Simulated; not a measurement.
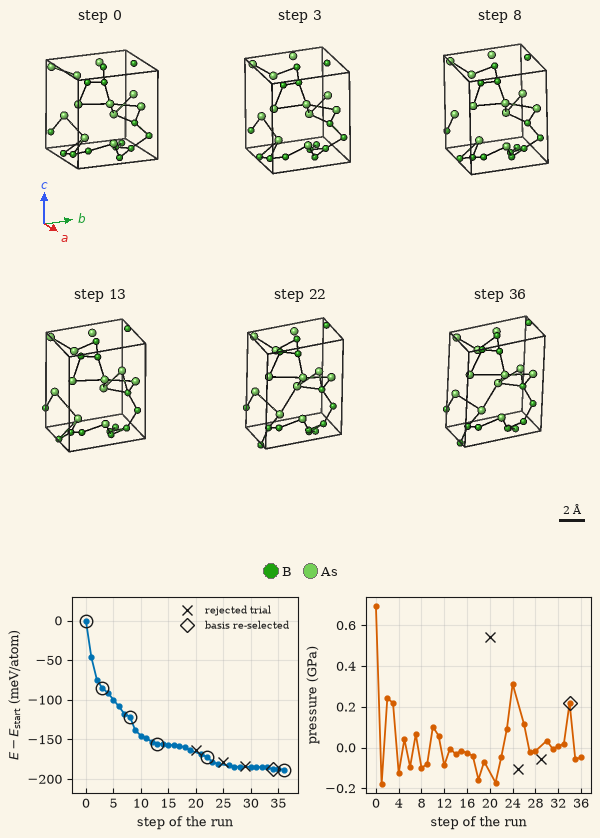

Frames of a relaxation of an amorphous cell of composition B₁₄As₁₁ (coarse preliminary run), marked on the history of the run. A ball-and-stick model of the cell of the calculation, seen slightly off an axis.

Case: the quenched liquid.

Method: DFT PBE, scalar-relativistic, plane waves, PAW. Set-up: plane-wave cutoff 420 eV; k-point mesh 2 × 2 × 2; occupations gaussian; smearing width 0.1 eV; mesh shifted by (0.5, 0.5, 0.5); no spin polarisation; cell and atoms relaxed; force threshold 0.04 eV/Å; at most 70 steps.

Q: Describe the path.

A: The run was cut off at its time limit before the program reported convergence, but its last step already meets the force threshold: the largest component is 0.021 eV/Å against 0.04 eV/Å. The pressure is within 0.05 GPa of its target. Over 32 accepted moves (36 points after the start) the energy falls by 188 meV per atom. The largest force component goes from 1.5 to 0.021 eV/Å. Pressure: 0.70 GPa at the start and −0.05 GPa at the end. The line search rejected the trial steps at points 20, 25, 29 of the run, counted from 0. At 1 point the geometry stayed and the basis and grid were re-selected for the new cell (energy shift of 2.9 meV per atom at most each time). The largest move relative to the cell is that of a B atom, 1.08 Å along [1 0 −2]. By element the largest moves are B 1.08 Å, As 0.91 Å. Cell: a 7.179 → 6.798 Å (−5.3 %), b 7.266 → 7.467 Å (+2.8 %), c 7.633 → 8.175 Å (+7.1 %), α 89.8° → 85.3°, β 89.3° → 89.0°, γ 92.5° → 108.6°. Volume −1.5 %. Among the contacts that change: As–B 3.674 → 2.266 Å, B–B 3.049 → 1.781 Å, B–B 3.044 → 1.893 Å, As–As 3.322 → 4.406 Å. New near contacts form: As–As (3.37 → 2.63 Å), As–B (2.65 → 2.11 Å), As–B (3.18 → 2.33 Å), As–B (3.67 → 2.27 Å). Among the angles between lasting bonds that change: B–B–B 119.3° → 59.6°, B–B–As 60.3° → 112.8°, B–B–B 112.5° → 64.7°. Energy changes below include the shifts from bases selected anew. From step 0 to 3: an As atom moves most (0.49 Å), volume +4.6 %, energy −85.6 meV per atom. From step 3 to 8: an As atom moves most (0.52 Å), volume −0.5 %, energy −35.7 meV per atom. From step 8 to 13: B atoms move most (0.51 Å), volume −1.3 %, energy −34.0 meV per atom. From step 13 to 22: a B atom moves most (0.71 Å), volume −4.5 %, energy −17.0 meV per atom. From step 22 to 36: an As atom moves most (0.42 Å), volume +0.4 %, energy −15.7 meV per atom.

Limits of the set-up: the periodic images lie only 7.2 Å apart, so the values are limited by the cell's size.

The PBE cell relaxation behind this (25 atoms in its input) was stopped at its time limit after 13 min of wall time on 2 threads of Arm Neoverse V1, with a peak memory of 0.92 GiB. Command: `dft run input.yaml --threads 2 --pin off --max-ram 5120MiB --backend cpu --events-out ev --progress --plain --runs-dir out`. The host was shared, so the time is rough. The program was a development build.
